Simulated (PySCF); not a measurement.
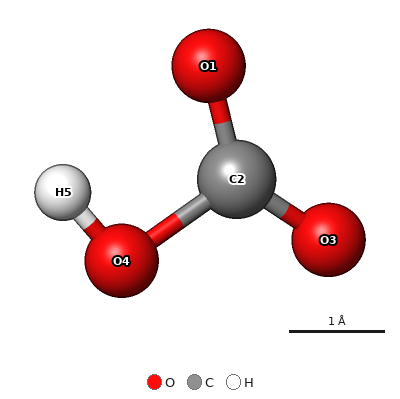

The input geometry (ball-and-stick view, seen at a tilt; atoms are numbered from 1 in the order of the input).

NMR shielding calculation of CHO3 (charge −1)

The run: NMR shielding calculation of CHO3, charge −1. Method and program: GIAO B3LYP/pcSseg-1 NMR shielding, non-relativistic, gas phase (PySCF 2.14.0).

The geometry comes from this level: GFN2-xTB, MD frame at 10500 fs, 300 K. Figures and captions count atoms from 1; the log counts them from 0 in places.

The input
```
{"job": {"kind": "nmr", "xc": "B3LYP", "basis": "pcSseg-1", "pop": false}, "charge": -1, "multiplicity": 1}
O      2.871435     4.864133    -9.107948
C      2.398839     4.325403    -8.091318
O      1.692049     3.367022    -7.829618
O      2.827078     5.125609    -6.872632
H      3.278667     5.839770    -7.341013
```

The first line tells a small driver script what to run in PySCF; the rest is the geometry in Å.

Machine: 1 CPU thread, shared host.

Command:
```bash
OMP_NUM_THREADS=1 python <driver script> task.json out
```

The program's output
```
coarse grid: 4968 points
cycle   1  E = -264.0977830293  dE =  6.430e-01  |g| = 1.265e+00  |ddm| = 2.001e+00
cycle   2  E = -263.7160905638  dE =  3.817e-01  |g| = 1.961e+00  |ddm| = 1.706e+00
cycle   3  E = -264.3680110575  dE = -6.519e-01  |g| = 1.497e-01  |ddm| = 1.053e+00
cycle   4  E = -264.3714440531  dE = -3.433e-03  |g| = 7.659e-02  |ddm| = 1.308e-01
cycle   5  E = -264.3722990749  dE = -8.550e-04  |g| = 2.754e-02  |ddm| = 5.156e-02
cycle   6  E = -264.3724417459  dE = -1.427e-04  |g| = 4.637e-03  |ddm| = 1.799e-02
cycle   7  E = -264.3724439316  dE = -2.186e-06  |g| = 3.060e-03  |ddm| = 3.994e-03
final grid: 50208 points
cycle   8  E = -264.4330165113  dE = -6.715e-06  |g| = 7.911e-03  |ddm| = 9.038e-03
cycle   9  E = -264.4329812602  dE =  3.525e-05  |g| = 1.619e-02  |ddm| = 1.293e-02
cycle  10  E = -264.4330270795  dE = -4.582e-05  |g| = 1.136e-03  |ddm| = 9.047e-03
cycle  11  E = -264.4330272852  dE = -2.058e-07  |g| = 2.705e-04  |ddm| = 6.757e-04
cycle  12  E = -264.4330272966  dE = -1.138e-08  |g| = 9.760e-05  |ddm| = 1.829e-04
cycle  13  E = -264.4330272982  dE = -1.556e-09  |g| = 2.501e-05  |ddm| = 6.378e-05
cycle  14  E = -264.4330272983  dE = -1.124e-10  |g| = 2.841e-06  |ddm| = 1.732e-05
```

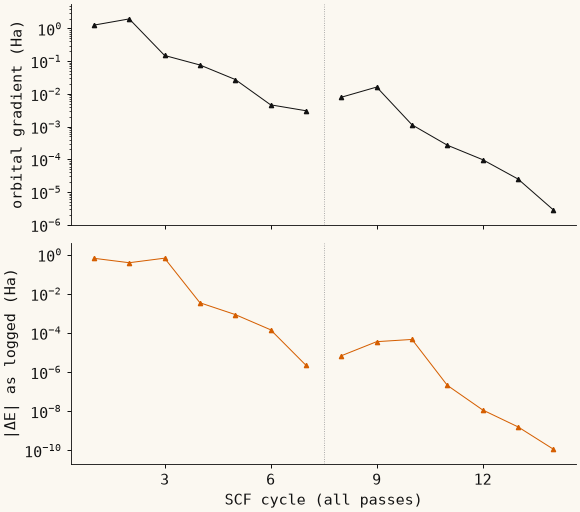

Convergence of the self-consistent field: orbital gradient and size of the energy change against the SCF cycle. The dotted line marks the change from a coarse to the final integration grid. The first 7 cycles use a coarse grid, the final grid takes over at cycle 8, and the field converges after 14 cycles in all.

```
converged SCF energy = -264.4330272983

GIAO shielding tensors (ppm)
atom      isotropic    diamagn.    paramagn.     s11        s22        s33       span
  0 O       93.049     394.047    -300.998    -20.370    117.060    182.456    202.826
  1 C       20.655     236.526    -215.870    -78.581     21.477    119.070    197.652
  2 O      104.308     414.973    -310.665    -24.857     74.368    263.412    288.269
  3 O      113.641     369.756    -256.115     -9.737     37.233    313.428    323.165
  4 H       29.084      35.395      -6.311     25.613     28.410     33.228      7.615
```

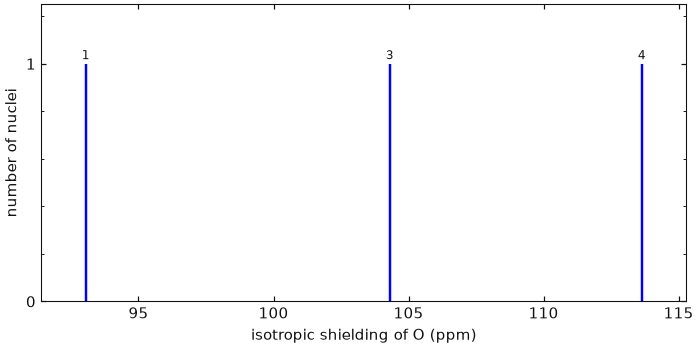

Isotropic shieldings of the oxygen nuclei in this fixed geometry, labelled by atom number; shielding grows to the right, so chemical shift grows to the left. The least shielded is O1 (93.0 ppm), the most shielded O4 (113.6 ppm).

Summary

- outcome: converged
- total energy: −264.433027 hartree
- HOMO: −0.99 eV
- LUMO: 6.74 eV
- isotropic shielding, O: 93.0 to 113.6 ppm
- isotropic shielding, C: 20.7 ppm
- isotropic shielding, H: 29.1 ppm
- wall time: 1.7 s
- peak memory: 0.34 GiB

Hardware used: one thread of AMD EPYC 7B13. The machine was shared with other jobs.
